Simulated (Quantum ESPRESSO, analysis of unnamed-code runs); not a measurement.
**Vibrations at Be_Ca in CaO (Fm-3m) from displaced atoms (Quantum ESPRESSO)**

Aim: the highest vibrational modes at Be_Ca in CaO (Fm-3m), charge 0, from forces under small displacements. Model: a cell of 64 host atoms with 1 Ca taken out and 1 Be put in.

Main program and level: Quantum ESPRESSO 7.5; Quantum ESPRESSO plane-wave DFT, PBE, GBRV 1.5 PBE potentials; relaxation and finite-displacement force constants of a defect supercell.

### Step 1. The structure

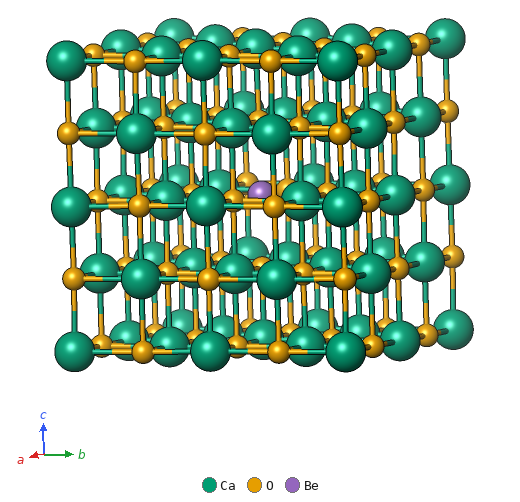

The starting structure, seen slightly off an axis (calcium teal, oxygen orange, beryllium purple). Some periodic images of atoms are drawn too.

The cell holds 64 atoms: 31 Ca, 32 O and 1 Be. Cell: a = 9.661 Å, b = 9.661 Å, c = 9.661 Å, α = 90.0°, β = 90.0°, γ = 90.0°. It derives from CaO. Nearest the centre at fractional (0.500, 0.500, 0.500): Be57 at 0.04 Å, O63 at 2.40 Å, O62 at 2.40 Å, O46 at 2.41 Å, O31 at 2.42 Å, O53 at 2.42 Å, O61 at 2.45 Å, Ca59 at 3.39 Å.

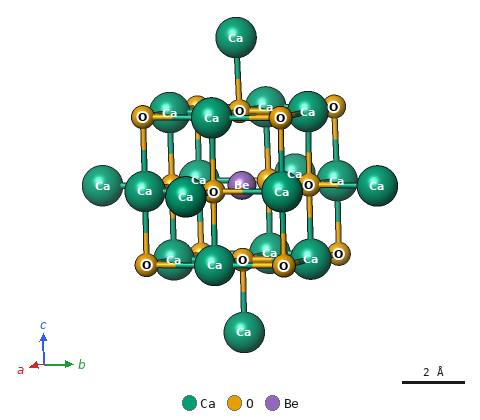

The atoms within 5 Å of the centre.

The host's cell was relaxed beforehand at this level; the supercell's shortest repeat is 9.7 Å, and it is sampled at the zone centre.

### Step 2. Relaxation

Harmonic modes want a structure without forces; the start is slightly displaced and has no symmetry.

pw.in

```
&CONTROL
  calculation = 'relax'
  prefix = 'pwscf'
  outdir = './tmp'
  pseudo_dir = './pseudo'
  tprnfor = .true.
  disk_io = 'low'
  nstep = 90
  forc_conv_thr = 0.00047
  etot_conv_thr = 0.0001
/
&SYSTEM
  ibrav = 0
  nat = 64
  ntyp = 3
  ecutwfc = 45
  ecutrho = 360
  nbnd = 261
  occupations = 'smearing'
  smearing = 'fd'
  degauss = 0.00073499
  nosym = .true.
/
&ELECTRONS
  conv_thr = 6d-08
  electron_maxstep = 100
  mixing_beta = 0.5
/
&IONS
  ion_dynamics = 'bfgs'
/
ATOMIC_SPECIES
Ca    40.0780 ca_pbe_v1.uspp.F.UPF
O     15.9990 o_pbe_v1.2.uspp.F.UPF
Be     9.0122 be_pbe_v1.4.uspp.F.UPF
CELL_PARAMETERS angstrom
   9.6614336492    0.0000000000    0.0000000000
   0.0000000000    9.6614336492    0.0000000000
   0.0000000000    0.0000000000    9.6614336492
ATOMIC_POSITIONS crystal
Ca    -0.0012450504   -0.0020561529   -0.0003855975
Ca     0.0006527684    0.2517637856    0.2501703263
Ca     0.2491419793   -0.0012184222    0.2511624762
Ca     0.2525381063    0.2504234911   -0.0019148224
O     -0.0014877686    0.0024841330    0.2503149881
O     -0.0026892513    0.2498700563   -0.0018059835
O      0.2490229896   -0.0007576606   -0.0011074651
O      0.2508591558    0.2499020550    0.2490848699
Ca     0.0006359892    0.0012884040    0.4974491001
Ca    -0.0003985901    0.2484773264    0.7497311653
Ca     0.2479980941    0.0000321232    0.7499411799
Ca     0.2495274960    0.2483730264    0.4993848889
O     -0.0016943586   -0.0021040491    0.7503489944
O     -0.0017223375    0.2518169603    0.5011125486
O      0.2468982605    0.0004224977    0.4982895137
O      0.2500513235    0.2500677415    0.7469128343
Ca    -0.0003624036    0.4996028694    0.0014935680
Ca    -0.0018342725    0.7511458577    0.2482937738
Ca     0.2494856495    0.4986951111    0.2522492489
Ca     0.2508821876    0.7537754218    0.0009966167
O      0.0013119058    0.5013052145    0.2490581964
O     -0.0001087237    0.7520965660   -0.0006156707
O      0.2502931235    0.4999670492    0.0009458480
O      0.2494334556    0.7497634483    0.2503763128
Ca     0.0001599501    0.4986570739    0.5013907611
Ca    -0.0020159760    0.7481351905    0.7480088486
Ca     0.2515012869    0.4994401322    0.7484924033
Ca     0.2482362534    0.7506538333    0.4983622917
O     -0.0019749836    0.5009532639    0.7481420339
O     -0.0005006061    0.7499895023    0.4993085881
O      0.2499160156    0.5020785324    0.4991974884
O      0.2480448443    0.7471483336    0.7496820874
Ca     0.4994530982    0.0004115708   -0.0007207697
Ca     0.4992568829    0.2488801107    0.2491930394
Ca     0.7502487623   -0.0005905222    0.2501559425
Ca     0.7529517160    0.2507438619   -0.0024469813
O      0.5026914167    0.0005399981    0.2485383950
O      0.5014082521    0.2500274115   -0.0009551665
O      0.7490164365   -0.0015423670    0.0000747078
O      0.7516594070    0.2494953356    0.2506533566
Ca     0.5029120617   -0.0018857304    0.5003998200
Ca     0.4995242369    0.2483554365    0.7484073059
Ca     0.7499762688    0.0006736010    0.7491746725
Ca     0.7500844448    0.2511212756    0.5004604305
O      0.5013486666    0.0007163465    0.7507576603
O      0.5028359674    0.2509675146    0.5002010123
O      0.7511022336   -0.0014269989    0.4994756915
O      0.7512315266    0.2509793371    0.7524039316
Ca     0.5000162601    0.4977296416    0.0030232267
Ca     0.5016967867    0.7483562417    0.2521360551
Ca     0.7500503074    0.4971837584    0.2493473734
Ca     0.7492098939    0.7524698946   -0.0012297378
O      0.4996062427    0.4995703110    0.2494116203
O      0.4985808410    0.7503401466    0.0016718088
O      0.7509687656    0.4985599977   -0.0017851633
O      0.7501847141    0.7489029886    0.2490216271
Be     0.4973921656    0.5030282642    0.5014231105
Ca     0.4984879459    0.7514100551    0.7520842980
Ca     0.7462900640    0.4991477278    0.7493976465
Ca     0.7510064570    0.7498114171    0.4996422405
O      0.4999093746    0.5028774079    0.7533535092
O      0.4991851730    0.7485619464    0.5041803627
O      0.7484788832    0.4991097563    0.5000567952
O      0.7507502710    0.7515976442    0.7506070174
K_POINTS gamma
```

Run with:

```sh
$ OMP_NUM_THREADS=1 mpirun -n 4 pw.x -in pw.in > pw.out
```

The program printed:

```text
[shortened: banners, details of potentials and solvers, and blank lines are left out]
     gamma-point specific algorithms are used
     one sub-group per band group will be used
     scalapack distributed-memory algorithm (size of sub-group:  2*  2 procs)
     bravais-lattice index     =            0
     lattice parameter (alat)  =      18.2575  a.u.
     unit-cell volume          =    6085.8512 (a.u.)^3
     number of atoms/cell      =           64
     number of atomic types    =            3
     number of electrons       =       506.00
     number of Kohn-Sham states=          261
     kinetic-energy cutoff     =      45.0000  Ry
     charge density cutoff     =     360.0000  Ry
     scf convergence threshold =      6.0E-08
     mixing beta               =       0.5000
     number of iterations used =            8  plain     mixing
     energy convergence thresh.=      1.0E-04
     force convergence thresh. =      4.7E-04
     Exchange-correlation=  SLA  PW   PBX  PBC
                           (   1   4   3   4   0   0   0)
     nstep                     =           90
     crystal axes: (cart. coord. in units of alat)
               a(1) = (   1.000000   0.000000   0.000000 )
               a(2) = (   0.000000   1.000000   0.000000 )
               a(3) = (   0.000000   0.000000   1.000000 )
     PseudoPot. # 1 for Ca read from file:
     ca_pbe_v1.uspp.F.UPF
     Pseudo is Ultrasoft + core correction, Zval = 10.0
[...]
PseudoPot. # 2 for O  read from file:
     o_pbe_v1.2.uspp.F.UPF
     Pseudo is Ultrasoft + core correction, Zval =  6.0
[...]
PseudoPot. # 3 for Be read from file:
     be_pbe_v1.4.uspp.F.UPF
     Pseudo is Ultrasoft, Zval =  4.0
[...]
atomic species   valence    mass     pseudopotential
     Ca               10.00    40.07800     Ca( 1.00)
     O                 6.00    15.99900     O ( 1.00)
     Be                4.00     9.01220     Be( 1.00)
     No symmetry found
     site n.     atom                  positions (alat units)
         1        Ca     tau(   1) = (  -0.0012451  -0.0020562  -0.0003856  )
         2        Ca     tau(   2) = (   0.0006528   0.2517638   0.2501703  )
         3        Ca     tau(   3) = (   0.2491420  -0.0012184   0.2511625  )
         4        Ca     tau(   4) = (   0.2525381   0.2504235  -0.0019148  )
[...]
number of k points=     1  Fermi-Dirac smearing, width (Ry)=  0.0007
                       cart. coord. in units 2pi/alat
        k(    1) = (   0.0000000   0.0000000   0.0000000), wk =   2.0000000
     Dense  grid:   350738 G-vectors     FFT dimensions: ( 120, 120, 120)
     Smooth grid:   124025 G-vectors     FFT dimensions: (  80,  80,  80)
     Check: negative core charge=   -0.000002
     starting charge     505.8306, renormalised to     506.0000
     Self-consistent Calculation
     iteration #  1     ecut=    45.00 Ry     beta= 0.50
     total energy              =   -3386.92327772 Ry
     estimated scf accuracy    <      16.59151867 Ry
     iteration #  2     ecut=    45.00 Ry     beta= 0.50
     total energy              =   -3391.36177029 Ry
     estimated scf accuracy    <      10.29930785 Ry
     iteration #  3     ecut=    45.00 Ry     beta= 0.50
     total energy              =   -3393.04559219 Ry
     estimated scf accuracy    <       0.22797370 Ry
[...]
[... 364 further cycles ...]
[...]
estimated scf accuracy    <       0.00000010 Ry
     iteration #  4     ecut=    45.00 Ry     beta= 0.50
     total energy              =   -3393.43214899 Ry
     estimated scf accuracy    <       0.00000001 Ry
     iteration #  5     ecut=    45.00 Ry     beta= 0.50
     total energy              =   -3393.43214899 Ry
     estimated scf accuracy    <          1.8E-09 Ry
     iteration #  6     ecut=    45.00 Ry     beta= 0.50
     End of self-consistent calculation
          k = 0.0000 0.0000 0.0000 ( 15552 PWs)   bands (ev):
   -89.9719 -30.3859 -30.3653 -30.3644 -30.3433 -30.3426 -30.3321 -30.3061
   -30.2763 -30.2719 -30.2716 -30.2641 -30.2639 -30.2560 -30.2507 -30.2504
   -30.2459 -30.2418 -30.2416 -30.2413 -30.2354 -30.2285 -30.2279 -30.2204
   -30.2198 -30.2191 -30.2095 -30.1986 -30.1973 -30.1779 -30.1741 -30.1714
[...]
the Fermi energy is     9.1502 ev
!    total energy              =   -3393.43214899 Ry
     estimated scf accuracy    <          1.3E-10 Ry
     smearing contrib. (-TS)   =       0.00000000 Ry
     internal energy E=F+TS    =   -3393.43214899 Ry
     The total energy is F=E-TS. E is the sum of the following terms:
     one-electron contribution =    -891.44150453 Ry
     hartree contribution      =     685.63607541 Ry
     xc contribution           =    -613.51190338 Ry
     ewald contribution        =   -2574.11481649 Ry
     convergence has been achieved in   6 iterations
     Forces acting on atoms (cartesian axes, Ry/au):
     atom    1 type  1   force =    -0.00020920   -0.00002820   -0.00007287
     atom    2 type  1   force =    -0.00018150    0.00011789    0.00001957
     atom    3 type  1   force =     0.00002561   -0.00007314    0.00010877
     atom    4 type  1   force =     0.00006505    0.00004314    0.00002263
[...]
Total force =     0.001900     Total SCF correction =     0.000041
     Energy error            =      9.5E-06 Ry
     Gradient error          =      5.5E-04 Ry/Bohr
     number of scf cycles    =  49
     number of bfgs steps    =  48
     energy             old  =   -3393.4321394543 Ry
     energy             new  =   -3393.4321489947 Ry
     CASE: energy            _new < energy            _old
     new trust radius        =       0.0019438004 bohr
     new conv_thr            =       0.0000000006 Ry
ATOMIC_POSITIONS (crystal)
Ca              -0.0012690094        0.0010866958        0.0010226940
Ca               0.0011191823        0.2512229879        0.2511387276
Ca               0.2515271554        0.0006478346        0.2501011330
Ca               0.2514616715        0.2502723164        0.0005533673
[...]
Check: negative core charge=   -0.000002
     Self-consistent Calculation
     iteration #  1     ecut=    45.00 Ry     beta= 0.50
     total energy              =   -3393.43215396 Ry
     estimated scf accuracy    <       0.00000355 Ry
     iteration #  2     ecut=    45.00 Ry     beta= 0.50
     total energy              =   -3393.43215468 Ry
     estimated scf accuracy    <       0.00000045 Ry
     iteration #  3     ecut=    45.00 Ry     beta= 0.50
     total energy              =   -3393.43215476 Ry
     estimated scf accuracy    <       0.00000006 Ry
     iteration #  4     ecut=    45.00 Ry     beta= 0.50
     total energy              =   -3393.43215477 Ry
     estimated scf accuracy    <          8.8E-09 Ry
     iteration #  5     ecut=    45.00 Ry     beta= 0.50
     total energy              =   -3393.43215477 Ry
     estimated scf accuracy    <          1.1E-09 Ry
     iteration #  6     ecut=    45.00 Ry     beta= 0.50
     End of self-consistent calculation
          k = 0.0000 0.0000 0.0000 ( 15552 PWs)   bands (ev):
   -89.9702 -30.3858 -30.3653 -30.3643 -30.3433 -30.3423 -30.3322 -30.3062
   -30.2771 -30.2720 -30.2715 -30.2645 -30.2640 -30.2563 -30.2509 -30.2501
   -30.2463 -30.2425 -30.2419 -30.2413 -30.2357 -30.2287 -30.2285 -30.2209
   -30.2206 -30.2184 -30.2091 -30.1969 -30.1963 -30.1760 -30.1740 -30.1717
[...]
the Fermi energy is     9.1503 ev
!    total energy              =   -3393.43215477 Ry
     estimated scf accuracy    <          1.0E-10 Ry
     smearing contrib. (-TS)   =       0.00000000 Ry
     internal energy E=F+TS    =   -3393.43215477 Ry
     The total energy is F=E-TS. E is the sum of the following terms:
     one-electron contribution =    -891.45336968 Ry
     hartree contribution      =     685.64259433 Ry
     xc contribution           =    -613.51220820 Ry
     ewald contribution        =   -2574.10917123 Ry
     convergence has been achieved in   6 iterations
     Forces acting on atoms (cartesian axes, Ry/au):
     atom    1 type  1   force =     0.00003038   -0.00000632   -0.00003157
     atom    2 type  1   force =    -0.00009381    0.00001500    0.00000583
     atom    3 type  1   force =    -0.00004252   -0.00003422    0.00013415
     atom    4 type  1   force =     0.00008428   -0.00003010   -0.00006805
[...]
Total force =     0.001389     Total SCF correction =     0.000041
     Energy error            =      5.8E-06 Ry
     Gradient error          =      2.8E-04 Ry/Bohr
     bfgs converged in  50 scf cycles and  49 bfgs steps
     (criteria: energy <  1.0E-04 Ry, force <  4.7E-04 Ry/Bohr)
     End of BFGS Geometry Optimization
     Final energy             =   -3393.4321547708 Ry
Begin final coordinates
ATOMIC_POSITIONS (crystal)
Ca              -0.0012690094        0.0010866958        0.0010226940
Ca               0.0011191823        0.2512229879        0.2511387276
Ca               0.2515271554        0.0006478346        0.2501011330
Ca               0.2514616715        0.2502723164        0.0005533673
[...]
End final coordinates
   JOB DONE.
```

The job ended after 44 min (4 MPI ranks of Arm Neoverse V1, shared host; peak memory 2.1 GiB).

Step by step (22 of 50):

```tsv
step	energy less that of the first step (eV)
0	0.0000
2	-0.2337
5	-0.6145
7	-0.6954
9	-0.8236
12	-1.1442
14	-1.5872
16	-1.9819
19	-2.2091
21	-2.2573
23	-2.2671
26	-2.2870
28	-2.3166
30	-2.3759
33	-2.6969
35	-2.7630
37	-2.8320
40	-2.8497
42	-2.8529
44	-2.8546
47	-2.8556
49	-2.8558
```

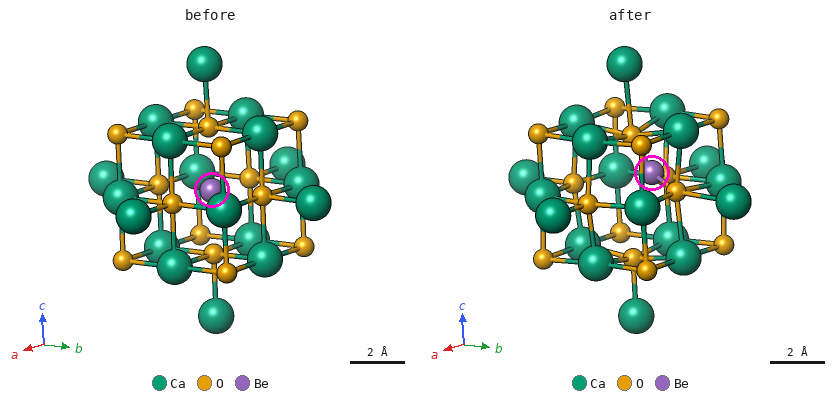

Before and after: the atoms that start within 5 Å of the centre. Be57, which moves most, is ringed if it is among them.

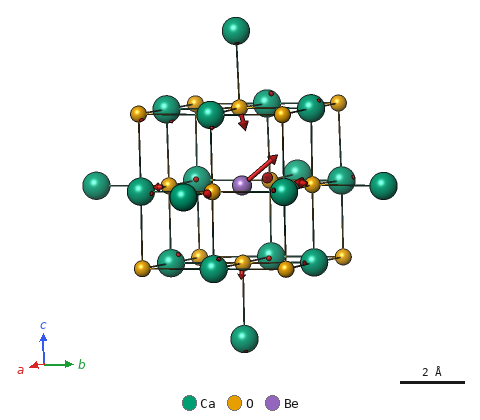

Displacements in the relaxation near the centre, exaggerated; the longest in the cell stands for 0.96 Å.

The atoms that moved most (Å):

```tsv
atom	dx	dy	dz	length
Be57	-0.558	0.550	0.561	0.963
O61	-0.092	0.062	-0.403	0.418
O31	0.362	0.070	0.096	0.381
O62	-0.086	-0.351	0.047	0.365
O63	0.255	-0.019	-0.029	0.257
O46	-0.001	-0.251	-0.030	0.252
O53	0.029	-0.023	-0.235	0.238
Ca27	-0.081	0.009	0.078	0.113
```

First to last step the energy falls by 2.856 eV; the largest move, 0.96 Å, is that of Be57.

### Step 3. Displaced atoms

Forces at +u and −u give one row of force constants by a central difference; the threshold is tighter, since small differences of forces are read.

7 atoms, the light atom and those nearest to it (Ca27, Ca28, O31, Be57, Ca58, O61 and O62) are moved by ±0.015 Å along x, y and z, one at a time: 42 runs. The first:

pw.in

```
&CONTROL
  calculation = 'scf'
  prefix = 'pwscf'
  outdir = './tmp'
  pseudo_dir = './pseudo'
  tprnfor = .true.
  disk_io = 'low'
/
&SYSTEM
  ibrav = 0
  nat = 64
  ntyp = 3
  ecutwfc = 45
  ecutrho = 360
  nbnd = 261
  occupations = 'smearing'
  smearing = 'fd'
  degauss = 0.00073499
  nosym = .true.
/
&ELECTRONS
  conv_thr = 1d-09
  electron_maxstep = 100
  mixing_beta = 0.5
  startingpot = 'file'
  startingwfc = 'file'
/
ATOMIC_SPECIES
Ca    40.0780 ca_pbe_v1.uspp.F.UPF
O     15.9990 o_pbe_v1.2.uspp.F.UPF
Be     9.0122 be_pbe_v1.4.uspp.F.UPF
CELL_PARAMETERS angstrom
   9.6614336492    0.0000000000    0.0000000000
   0.0000000000    9.6614336492    0.0000000000
   0.0000000000    0.0000000000    9.6614336492
ATOMIC_POSITIONS crystal
Ca    -0.0012690094    0.0010866958    0.0010226940
Ca     0.0011191823    0.2512229879    0.2511387276
[... 28 atom lines left out ...]
O      0.2873446511    0.5093331360    0.5091265278
[... 21 atom lines left out ...]
O      0.5026099120    0.4971962083    0.2251218449
[... 3 atom lines left out ...]
Be     0.4396808075    0.5599057162    0.5594829633
[... 3 atom lines left out ...]
O      0.4903718948    0.5092430844    0.7116595155
O      0.4902546312    0.7121829201    0.5090380073
O      0.7748641637    0.4971600160    0.4970986698
O      0.7478173253    0.7495632400    0.7494293127
K_POINTS gamma
```

The program printed:

```text
[shortened: banners, details of potentials and solvers, and blank lines are left out]
[banner, memory and clock lines left out]
     gamma-point specific algorithms are used
     one sub-group per band group will be used
     bravais-lattice index     =            0
     lattice parameter (alat)  =      18.2575  a.u.
     unit-cell volume          =    6085.8512 (a.u.)^3
     number of atoms/cell      =           64
     number of atomic types    =            3
     number of electrons       =       506.00
     number of Kohn-Sham states=          261
     kinetic-energy cutoff     =      45.0000  Ry
     charge density cutoff     =     360.0000  Ry
     scf convergence threshold =      1.0E-09
     mixing beta               =       0.5000
     number of iterations used =            8  plain     mixing
     Exchange-correlation=  SLA  PW   PBX  PBC
                           (   1   4   3   4   0   0   0)
     crystal axes: (cart. coord. in units of alat)
[...]
Check: negative core charge=   -0.000002
     The initial density is read from file :
     ./tmp/pwscf.save/charge-density
     Self-consistent Calculation
     iteration #  1     ecut=    45.00 Ry     beta= 0.50
     total energy              =   -3393.42068530 Ry
     estimated scf accuracy    <       0.04644931 Ry
     iteration #  2     ecut=    45.00 Ry     beta= 0.50
[...]
total energy              =   -3393.43207582 Ry
     estimated scf accuracy    <          3.2E-09 Ry
     iteration # 10     ecut=    45.00 Ry     beta= 0.50
[...]
k = 0.0000 0.0000 0.0000 ( 15552 PWs)   bands (ev):
   -89.9828 -30.3871 -30.3672 -30.3654 -30.3452 -30.3435 -30.3335 -30.3053
[...]
the Fermi energy is     9.1502 ev
!    total energy              =   -3393.43207582 Ry
     estimated scf accuracy    <          6.2E-10 Ry
[...]
convergence has been achieved in  10 iterations
     Forces acting on atoms (cartesian axes, Ry/au):
     atom    1 type  1   force =     0.00002142   -0.00000369   -0.00004838
[...]
Total force =     0.006591     Total SCF correction =     0.000081
```

Elapsed: 60 s, on 4 MPI ranks; peak memory 1.9 GiB; 4 min of CPU time.

Force on Be57 when it is itself moved (eV/Å):

```tsv
move	Fx	Fy	Fz
−x	0.2167	0.0245	0.0342
+x	-0.1913	-0.0344	-0.0248
−y	0.0351	0.1923	-0.0249
+y	-0.0238	-0.2160	0.0343
−z	0.0351	-0.0346	0.2020
+z	-0.0239	0.0247	-0.2059
```

The 42 runs took 42 min together.

### Step 4. The modes

The force constants among the moved atoms are symmetrised, corrected on the diagonal by the sum over all atoms, weighted by the masses and diagonalised.

Frequencies (cm⁻¹): 182, 183, 208, 214, 214, 226, 255, 257, 257, 275, 275, 279, 301, 301, 315, 429, 429, 559, 593, 748, 748.

The highest, neighbours within 1.3 cm⁻¹ together:

```tsv
mode (cm⁻¹)	modes	mostly on	share
748	2	Be57	0.82
593	1	Be57	0.78
559	1	3 O atoms	0.96
429	2	3 O atoms	0.98
315	1	3 Ca atoms	0.53
301	2	3 O atoms	0.98
279	1	3 O atoms	0.99
275	2	3 Ca atoms	0.58
```

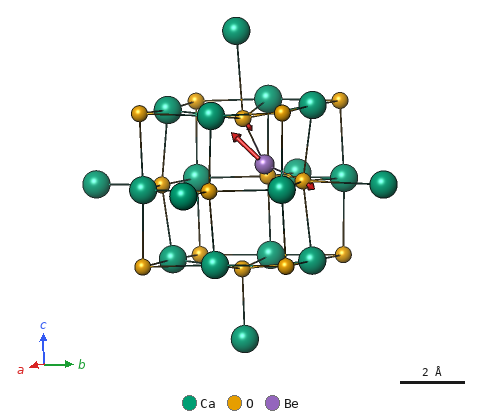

Displacements in the mode at 748 cm⁻¹; arrows are exaggerated.

### Step 5. Summary of results

| Item | Value |
| --- | --- |
| atoms displaced | 7 |
| highest modes | 748 (2 modes), 593, 559, 429 (2 modes) cm⁻¹ |
| highest mode lies on | Be57, share 0.82 |

The highest mode lies at 748 cm⁻¹, with a share of 0.82 on Be57. In the relaxed cell the nearest neighbours of Be57 are O62 at 1.63 Å, O61 at 1.63 Å and O31 at 1.63 Å. The host's spectrum isn't part of this session; modes inside it are discrete here only because the other atoms are held. The runs told in this session's steps took 85 min of wall time together, on 4 MPI ranks. Limits: harmonic modes at zero temperature, one cell at the zone centre, and PBE's own bond lengths, which move frequencies by a few per cent; hydrogen in a bridge or a short hydrogen bond is strongly anharmonic, and modes on the outer displaced atoms depend on the cut.

[Logs are printed without paths, hosts, clocks, repeated set-up lines and the standing remarks that a program may print on its own settings, such as how far it seeks lower states.]

[Hosts, paths, dates, database ids (printed as entryN), source tags and the programs' standing remarks are cut or masked in the printed files.]
